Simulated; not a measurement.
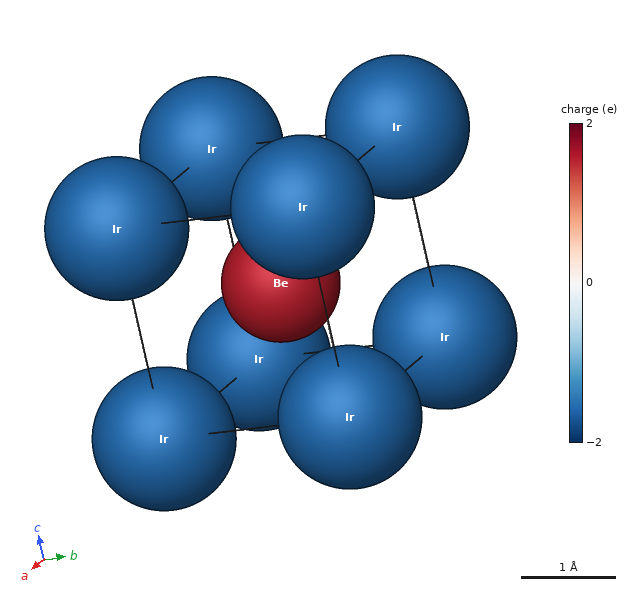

This spheres-only model is shown slightly off an axis. The simulation cell is outlined; an atom on or near a face, edge or corner is repeated at each equivalent position. The atoms of this BeIr cell are coloured by their Bader charge.

Results below were computed with DFT, PAW plane waves, r2SCAN, spin-orbit; the settings were plane-wave cutoff 500 eV, 9×9×9 k-mesh, Gaussian smearing of 0.036 eV, no moments seeded, so the run stays non-magnetic, spinor wavefunctions.

Q: What do the colours say about charge transfer?

A: Most positive: Be; most negative: Ir. Charges: about Be +1.5 e; Ir -1.5 e.

The structure comes from a generated cell, made by putting these elements into a known structure type (the compound may or may not exist in this form). Atoms and cell were optimised with the program, DFT, PAW plane waves, r2SCAN, spin-orbit.

Run time: the run behind this (2 atoms in its input) took 38 s of wall time on 2 threads of Arm Neoverse V1. The host was shared with other jobs. The program was a development build.
